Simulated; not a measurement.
## Geometry relaxation, with input and output: CH$_{3}$BF$_{3}$O$_{2}$ (part 1 of 2)

The run: geometry relaxation of CH$_{3}$BF$_{3}$O$_{2}$, multiplicity 2. Method and program: UKS B3LYP-D4/6-31G*.

The input holds or restrains some coordinates. It belongs to a series of runs on one base structure; here: pulled along the bonds that form and break, towards end B. Figures and captions count atoms from 1; the log counts them from 0 in places.

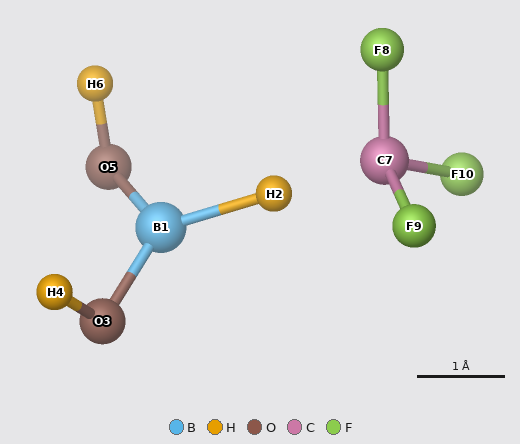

Figure 1. The input geometry (ball-and-stick view, seen at a tilt; atoms are numbered from 1 in the order of the input). Bond lengths as drawn: B–H 1.44 Å, B–O 1.41 Å, C–F 1.33 Å and H–O 1.01 Å.

**Input file**
```yaml
crystal:
  periodic: [false, false, false]
  atoms:
    - { symbol: B, position_ang: [0.0, 0.0, 0.0] }
    - { symbol: H, position_ang: [0.0, 0.0, 1.44] }
    - { symbol: O, position_ang: [1.2211, 0.0, -0.705] }
    - { symbol: H, position_ang: [1.5209, -0.9519, -0.8599] }
    - { symbol: O, position_ang: [-1.2211, 0.0, -0.705] }
    - { symbol: H, position_ang: [-1.7308, -0.8467, -0.4965] }
    - { symbol: C, position_ang: [0.0, 0.0, 2.85] }
    - { symbol: F, position_ang: [-0.6774, -1.055, 3.294] }
    - { symbol: F, position_ang: [1.2523, -0.0592, 3.294] }
    - { symbol: F, position_ang: [-0.5749, 1.1141, 3.294] }
magnetization:
  spin_polarized: true
  initial_magnetization: 1
basis:
  gaussian: { orbitals: "6-31G*" }
hamiltonian:
  xc: b3lyp
  dispersion: d4
relax:
  f_tol: 0.15
  max_steps: 25
  restrain:
    - { distance: [1, 6], at: 1.11, k: 30.0 }
    - { distance: [0, 1], at: 2.39, k: 30.0 }
```

Machine: 4 threads of Arm Neoverse V1, 24 GiB of memory available, shared host.

Command:
```bash
dft run input.yaml --threads 4 --pin off --max-ram 5120MiB --backend cpu --events-out ev --progress --plain --runs-dir out
```

**Output**
```
The last accepted step is kept in [file] (removed where the run ends without a failure and the disk answers)
Engine: dft, aarch64-unknown-linux-gnu
Functional definition: B3LYP
  parameter a0 = 0.2
  parameter ax = 0.72
  parameter ac = 0.81
  exchange = (1 - a0 - ax)*slater_x + ax*b88_x + a0*exact_x
  correlation = (1 - ac)*vwn_rpa_c + ac*lyp_c
1111 factors; integrals over basis functions are off by at most 6.1e-4 eV
mean field evaluation 1: about -13997.1202 eV, gradient 5.0e1 eV
mean field evaluation 2: about -13978.3571 eV, gradient 8.7e1 eV
mean field evaluation 4: about -14005.2990 eV, gradient 2.5e0 eV
mean field evaluation 8: about -14005.3433 eV, gradient 1.3e-1 eV
mean field evaluation 16: about -14005.3434 eV, gradient 8.1e-5 eV
mean field -14005.34338295 eV, -514.6868761607 hartree, gradient 8.2e-5 eV, S^2 0.756059; 0 other end points of the search recorded, 0 dependent functions left out
the calculation of the forces begins
reference -14005.34356451 eV, -514.6868828331 hartree; 29, 28 occupied and 82, 83 virtual orbitals, 1111 factors
relax step   1: F+E_penalty+E_count = -14005.57513701 eV  Δ(F+E_penalty+E_count) = +0.000e0 eV  max|allowed force component| = 1.805e0 eV/Å  E_restraint = 14.88750000 eV  max|allowed force component, restraints' pulls added| = 3.757e1 eV/Å  Δτ_max = 0.0000 Å  (30 SCF iters, accepted)
  distance H 1 - C 6 = 1.4100 Å
  distance B 0 - H 1 = 1.4400 Å
these checks for a lower state are left out or cut short: starts, cluster_reference, orbital_swaps, neighbouring_geometries, increment
1111 factors; integrals over basis functions are off by at most 3.6e-4 eV
mean field -14005.73231662 eV, -514.7011692096 hartree, gradient 1.5e-5 eV, S^2 0.753482; 0 other end points of the search recorded, 0 dependent functions left out
[... from here on the field's lines of each further geometry are left out, up to the last ...]
relax step   2: F+E_penalty+E_count = -14005.96002792 eV  Δ(F+E_penalty+E_count) = -3.849e-1 eV  max|allowed force component| = 2.138e0 eV/Å  E_restraint = 5.47943305 eV  max|allowed force component, restraints' pulls added| = 2.240e1 eV/Å  Δτ_max = 0.1999 Å  (38 SCF iters, accepted)
relax step   3: F+E_penalty+E_count = -14005.84728379 eV  Δ(F+E_penalty+E_count) = +1.127e-1 eV  max|allowed force component| = 3.324e0 eV/Å  E_restraint = 1.03601793 eV  max|allowed force component, restraints' pulls added| = 5.685e0 eV/Å  Δτ_max = 0.1949 Å  (35 SCF iters, accepted)
relax step   4: F+E_penalty+E_count = -14006.18043078 eV  Δ(F+E_penalty+E_count) = -3.331e-1 eV  max|allowed force component| = 2.105e0 eV/Å  E_restraint = 0.06620955 eV  max|allowed force component, restraints' pulls added| = 1.264e0 eV/Å  Δτ_max = 0.1949 Å  (33 SCF iters, accepted)
relax step   5: F+E_penalty+E_count = -14006.46220983 eV  Δ(F+E_penalty+E_count) = -2.818e-1 eV  max|allowed force component| = 1.493e0 eV/Å  E_restraint = 0.00122421 eV  max|allowed force component, restraints' pulls added| = 1.493e0 eV/Å  Δτ_max = 0.1948 Å  (33 SCF iters, accepted)
relax step   6: F+E_penalty+E_count = -14006.72047198 eV  Δ(F+E_penalty+E_count) = -2.583e-1 eV  max|allowed force component| = 9.066e-1 eV/Å  E_restraint = 0.00046026 eV  max|allowed force component, restraints' pulls added| = 9.066e-1 eV/Å  Δτ_max = 0.2000 Å  (36 SCF iters, accepted)
relax step   7: F+E_penalty+E_count = -14006.92946901 eV  Δ(F+E_penalty+E_count) = -2.090e-1 eV  max|allowed force component| = 8.861e-1 eV/Å  E_restraint = 0.00067834 eV  max|allowed force component, restraints' pulls added| = 8.861e-1 eV/Å  Δτ_max = 0.1998 Å  (36 SCF iters, accepted)
relax step   8: F+E_penalty+E_count = -14007.02696055 eV  Δ(F+E_penalty+E_count) = -9.749e-2 eV  max|allowed force component| = 3.305e-1 eV/Å  E_restraint = 0.00069901 eV  max|allowed force component, restraints' pulls added| = 3.305e-1 eV/Å  Δτ_max = 0.2000 Å  (31 SCF iters, accepted)
relax step   9: F+E_penalty+E_count = -14007.06438802 eV  Δ(F+E_penalty+E_count) = -3.743e-2 eV  max|allowed force component| = 2.133e-1 eV/Å  E_restraint = 0.00069777 eV  max|allowed force component, restraints' pulls added| = 1.861e-1 eV/Å  Δτ_max = 0.1814 Å  (36 SCF iters, accepted)
relax step  10: F+E_penalty+E_count = -14007.06612348 eV  Δ(F+E_penalty+E_count) = -1.735e-3 eV  max|allowed force component| = 2.221e-1 eV/Å  E_restraint = 0.00047327 eV  max|allowed force component, restraints' pulls added| = 2.221e-1 eV/Å  Δτ_max = 0.0479 Å  (30 SCF iters, accepted)
relax step  11: F+E_penalty+E_count = -14007.06616958 eV  Δ(F+E_penalty+E_count) = -4.610e-5 eV  max|allowed force component| = 2.225e-1 eV/Å  E_restraint = 0.00047499 eV  max|allowed force component, restraints' pulls added| = 2.225e-1 eV/Å  Δτ_max = 0.0038 Å  (25 SCF iters, accepted)
relax step  12: F+E_penalty+E_count = -14007.01559577 eV  Δ(F+E_penalty+E_count) = +5.057e-2 eV  max|allowed force component| = 1.200e0 eV/Å  E_restraint = 0.00079980 eV  max|allowed force component, restraints' pulls added| = 1.200e0 eV/Å  Δτ_max = 0.1264 Å  (35 SCF iters, rejected (line search))
relax step  13: F+E_penalty+E_count = -14007.06628297 eV  Δ(F+E_penalty+E_count) = -1.134e-4 eV  max|allowed force component| = 2.178e-1 eV/Å  E_restraint = 0.00047348 eV  max|allowed force component, restraints' pulls added| = 2.035e-1 eV/Å  Δτ_max = 0.0130 Å  (26 SCF iters, accepted)
relax step  14: F+E_penalty+E_count = -14007.06138786 eV  Δ(F+E_penalty+E_count) = +4.895e-3 eV  max|allowed force component| = 5.493e-1 eV/Å  E_restraint = 0.00061197 eV  max|allowed force component, restraints' pulls added| = 5.028e-1 eV/Å  Δτ_max = 0.0969 Å  (31 SCF iters, rejected (line search))
relax step  15: F+E_penalty+E_count = -14007.06791269 eV  Δ(F+E_penalty+E_count) = -1.630e-3 eV  max|allowed force component| = 2.433e-1 eV/Å  E_restraint = 0.00047262 eV  max|allowed force component, restraints' pulls added| = 1.477e-2 eV/Å  Δτ_max = 0.0377 Å  (33 SCF iters, accepted)
relax step  16: F+E_penalty+E_count = -14007.06835635 eV  Δ(F+E_penalty+E_count) = -4.437e-4 eV  max|allowed force component| = 2.619e-1 eV/Å  E_restraint = 0.00042567 eV  max|allowed force component, restraints' pulls added| = 4.619e-2 eV/Å  Δτ_max = 0.0488 Å  (32 SCF iters, accepted)
the calculation of the forces begins
reference -14006.86884662 eV, -514.7429359167 hartree; 29, 28 occupied and 82, 83 virtual orbitals, 1111 factors
relax step  17: F+E_penalty+E_count = -14007.06818569 eV  Δ(F+E_penalty+E_count) = +1.707e-4 eV  max|allowed force component| = 3.015e-1 eV/Å  E_restraint = 0.00035296 eV  max|allowed force component, restraints' pulls added| = 1.339e-1 eV/Å  Δτ_max = 0.0732 Å  (30 SCF iters, accepted)
  distance H 1 - C 6 = 1.1072 Å
  distance B 0 - H 1 = 2.3940 Å
```

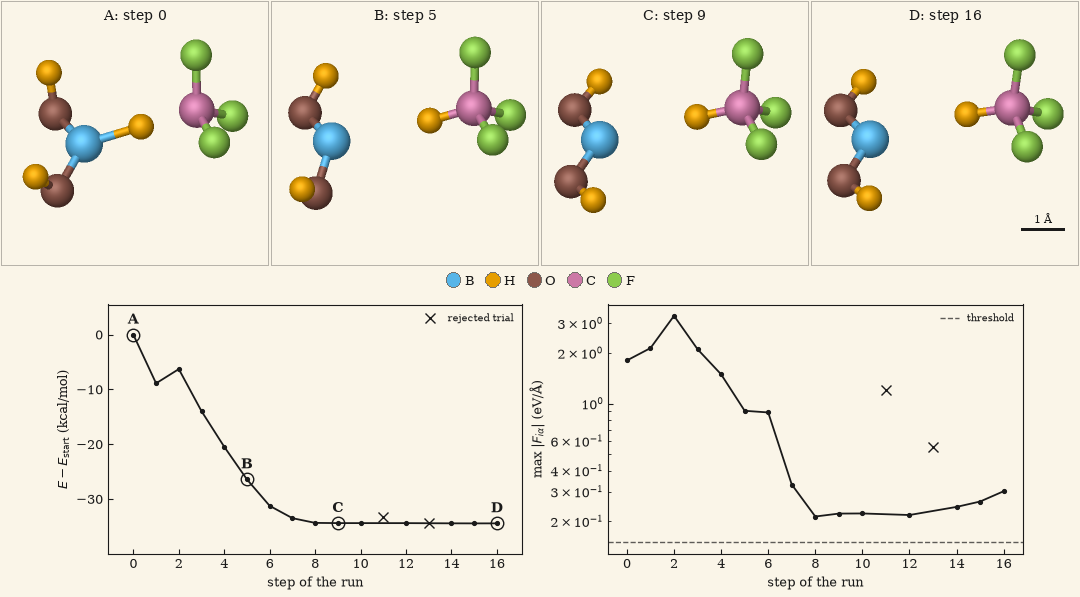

Figure 2. Frames of the restrained relaxation (ball-and-stick view, seen at a tilt) above the curves, on which the letters mark them (the first geometry is step 0 here and step 1 in the log).

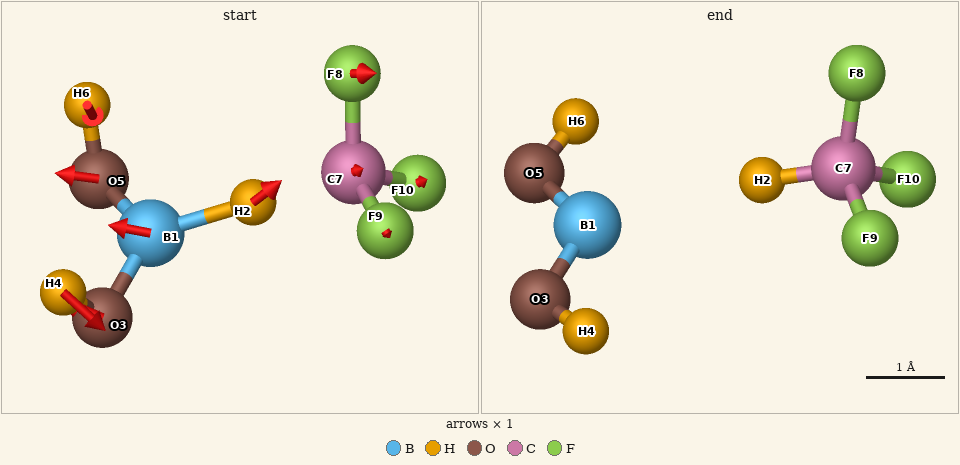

Figure 3. Before (left) and after (right) the restrained relaxation, at one scale (ball-and-stick view, seen at a tilt). The red arrows give the displacements, at true length. The atom that moves furthest after the best rigid fit is H4 (0.75 Å). Largest moves by element: H 0.75 Å, O 0.60 Å, B 0.57 Å, F 0.38 Å, C 0.16 Å. Among the contacts that change: B1–H2 1.440 → 2.394 Å, H2–C7 1.410 → 1.107 Å, B1–O3 1.410 → 1.356 Å, O3–H4 1.010 → 0.968 Å. Among the angles that change: B1–O3–H4 109.5° → 112.9°, B1–O5–H6 109.5° → 112.9°. The energy falls by 34.4 kcal/mol in 16 geometry steps. Largest force component: 1.8 eV/Å at the start, 0.3 eV/Å at the end. The line search rejected the trial steps at points 11, 13 (counted from 0) and went back. (Atoms are counted from 1 in the order of the input.)

```
1111 factors; integrals over basis functions are off by at most 3.2e-4 eV
mean field -14006.86866531 eV, -514.7429292535 hartree, gradient 1.1e-5 eV, S^2 0.751677; 1 other end points of the search recorded, 0 dependent functions left out
the calculation of the forces begins
reference -14006.86884662 eV, -514.7429359167 hartree; 29, 28 occupied and 82, 83 virtual orbitals, 1111 factors
Total energy: -14007.06836700 eV, -514.7502681554 hartree
Atom 0 at    -0.081480    -0.269756    -0.482297 Å, force     0.018209    -0.058336    -0.230184 eV/Å
Atom 1 at    -0.097726    -0.148350     1.908547 Å, force     0.023245     0.035872     0.301549 eV/Å
Atom 2 at     1.110934    -0.404961    -1.114305 Å, force    -0.020003     0.032228     0.133928 eV/Å
Atom 3 at     1.864321    -0.373339    -0.507214 Å, force    -0.070078    -0.002941    -0.057353 eV/Å
Atom 4 at    -1.236810    -0.290123    -1.191607 Å, force     0.012248     0.017670     0.101597 eV/Å
Atom 5 at    -2.021880    -0.192872    -0.634557 Å, force     0.059123    -0.002036    -0.044115 eV/Å
Atom 6 at     0.022101    -0.059049     3.005641 Å, force     0.000567    -0.008392    -0.146479 eV/Å
Atom 7 at    -0.532713    -1.110225     3.634520 Å, force     0.030536     0.030645    -0.018129 eV/Å
Atom 8 at     1.330001    -0.012755     3.328676 Å, force    -0.094206    -0.000818    -0.023334 eV/Å
Atom 9 at    -0.566647     1.062731     3.458195 Å, force     0.040359    -0.043891    -0.017481 eV/Å
Dipole moment:    -0.048938     0.013779    -0.031135 e Å
```

**Trajectory as extended XYZ (Å, eV, eV/Å), 17 frames, from step=1 to step=17**
```
10
Properties=species:S:1:pos:R:3:forces:R:3 step=1 energy=-14005.57514
B     0.0000    0.0000    0.0000   -0.0159  -0.3070  -1.8053
H     0.0000    0.0000    1.4400   -0.0003  -0.0111   0.0685
O     1.2211    0.0000   -0.7050   -0.6496  -1.3769   0.7543
H     1.5209   -0.9519   -0.8599   -0.4350   1.6651   0.1684
O    -1.2211    0.0000   -0.7050    0.5710  -1.6952   0.9161
H    -1.7308   -0.8467   -0.4965    0.5289   1.7043  -0.0599
C     0.0000    0.0000    2.8500    0.0678   0.1721  -0.6878
F    -0.6774   -1.0550    3.2940   -0.2988  -0.4747   0.2335
F     1.2523   -0.0592    3.2940    0.4399  -0.0456   0.2038
F    -0.5749    1.1141    3.2940   -0.2080   0.3690   0.2083
10
Properties=species:S:1:pos:R:3:forces:R:3 step=2 energy=-14005.96003
B    -0.0012   -0.0039   -0.1535   -0.0769  -0.2599   0.1763
H    -0.0001   -0.0002    1.6399    0.0042  -0.0051   1.5793
O     1.2365   -0.0055   -0.7275   -0.0545  -0.6380  -0.3018
H     1.5218   -0.9437   -0.8615   -0.0524   0.8297  -0.0549
O    -1.2365   -0.0098   -0.7332   -0.0515  -1.0504  -0.4465
H    -1.7304   -0.8358   -0.4932    0.2280   1.1020   0.0392
C     0.0003    0.0008    2.8473    0.0491   0.1231  -2.1380
F    -0.6790   -1.0575    3.2956   -0.2556  -0.4023   0.3840
F     1.2549   -0.0595    3.2957    0.3999  -0.0392   0.3770
F    -0.5762    1.1164    3.2959   -0.1903   0.3401   0.3854
```

Cost: the B3LYP-D4/6-31G* relaxation behind this (10 atoms in its input) took 41 s on 4 threads of Arm Neoverse V1. The machine was shared with other jobs. The program was a development build.
